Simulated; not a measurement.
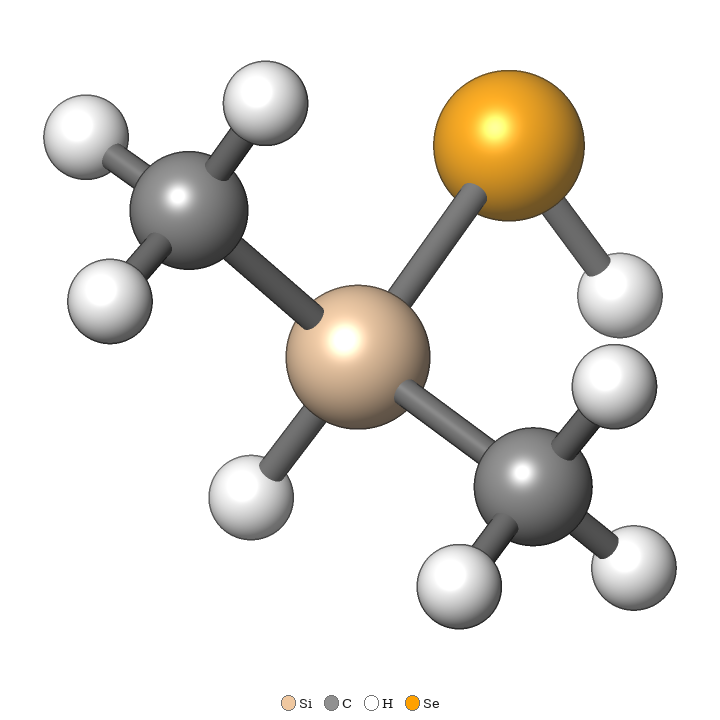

Every bond is drawn as one stick, whatever its order.

The geometry was computed by an optimisation with PBE0-D4/def2-TZVP.

Which formula does it have?

C2H8SeSi, 12 atoms: 2 carbon, 8 hydrogen, 1 selenium and 1 silicon.

Count the bonded pairs by element.

6 C–H, 2 C–Si, 1 Se–Si, 1 Si–H, 1 Se–H. Sticks follow a distance rule.

Which point group does it belong to?

C1.

The parts below concern this one geometry. Atoms keep their numbers from picture to picture.

**Shape**

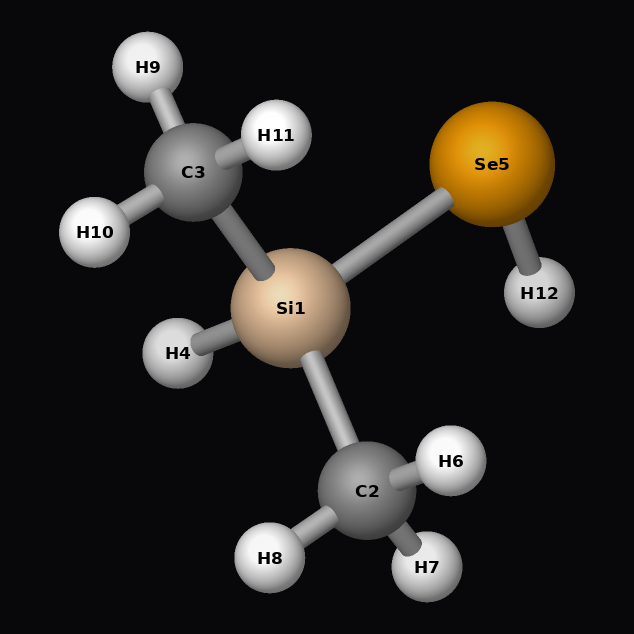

Numbered structure.

Which atoms are bonded, and how long are the bonds?

```
   bond  length (Å)
 Si1–C2       1.866
 Si1–C3       1.866
 Si1–H4       1.489
Si1–Se5       2.293
  C2–H6       1.092
  C2–H7       1.092
  C2–H8       1.094
  C3–H9       1.092
 C3–H10       1.093
 C3–H11       1.093
Se5–H12       1.469
```

**Electronic properties**

Method: RKS B3LYP-D4/def2-TZVPP.

What is the dispersion correction?

−42.3 kJ/mol.

**Dipole moment**

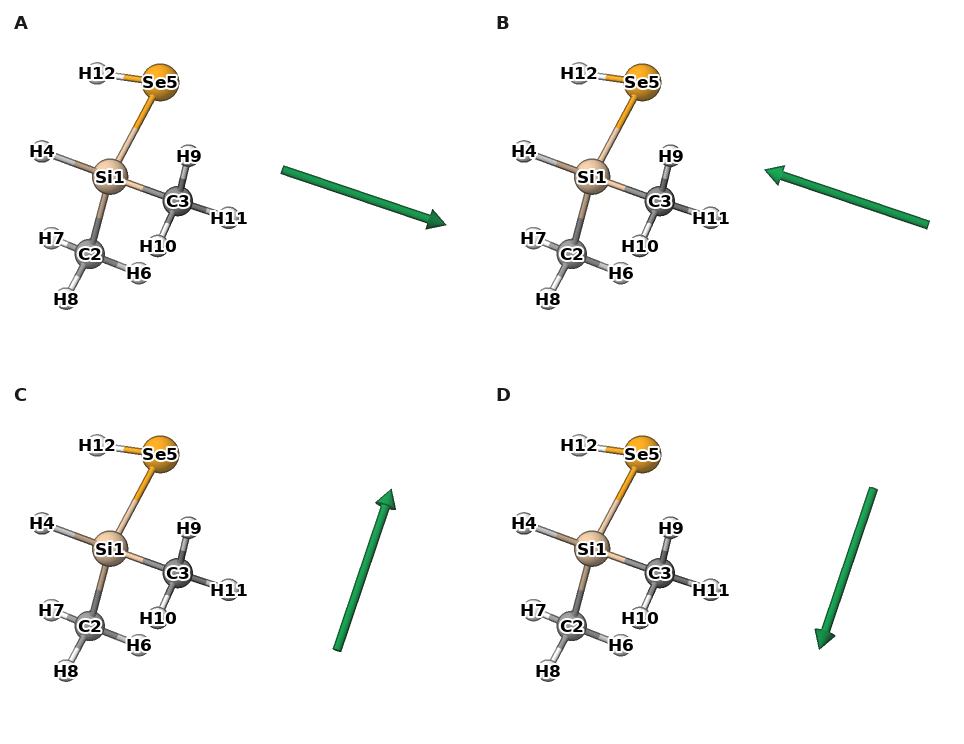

The same molecule four times, each with an arrow. Level of theory: RKS PBE0-D4/def2-TZVP.

Which arrow points along the dipole moment, from the negative to the positive end?

D. The dipole moment is 1.67 D; it points from the side of Se5, H12 to the side of H8 (the outermost atoms at the two ends).

**Charges**

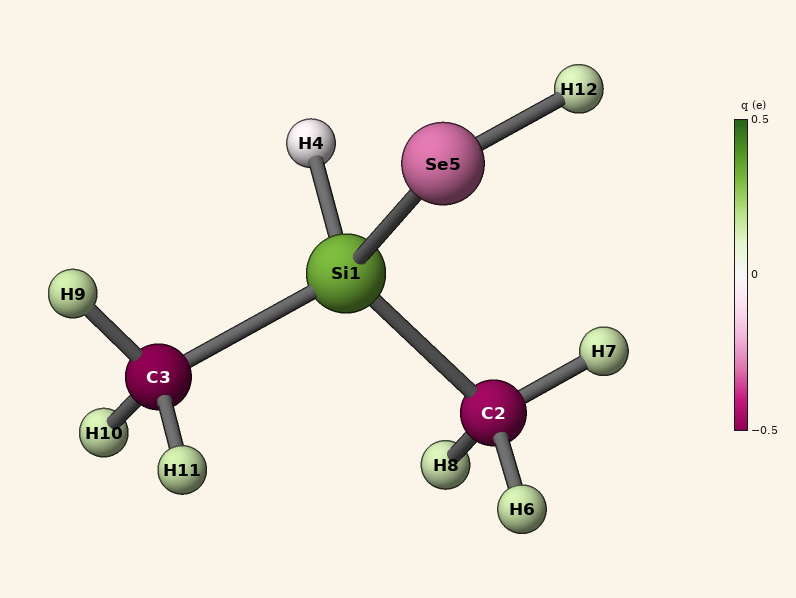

Atoms are coloured by their Mulliken charges. Properties computed with RKS PBE0-D4/def2-TZVP.

List the Mulliken charges.

```json
{"atom": "Si1", "value (e)": "0.31"}
{"atom": "C2", "value (e)": "−0.47"}
{"atom": "C3", "value (e)": "−0.50"}
{"atom": "H4", "value (e)": "−0.02"}
{"atom": "Se5", "value (e)": "−0.30"}
{"atom": "H6", "value (e)": "0.14"}
{"atom": "H7", "value (e)": "0.14"}
{"atom": "H8", "value (e)": "0.14"}
{"atom": "H9", "value (e)": "0.15"}
{"atom": "H10", "value (e)": "0.14"}
{"atom": "H11", "value (e)": "0.15"}
{"atom": "H12", "value (e)": "0.13"}
```

Mulliken values depend strongly on the basis set and can even reverse the polarity of a bond.

Wall times with 12 atoms in the input: B3LYP-D4/def2-TZVPP, 1.1 s; PBE0-D4/def2-TZVP relaxation, 8.5 s. They ran on 8 threads of Intel Xeon 6975P-C. Launch command: `dft run in.yaml --threads 8 --pin off --events-out ev --progress --plain --max-ram 19148MiB`. Each time covers all that its run computed. The hosts were shared, and the program was a development build.
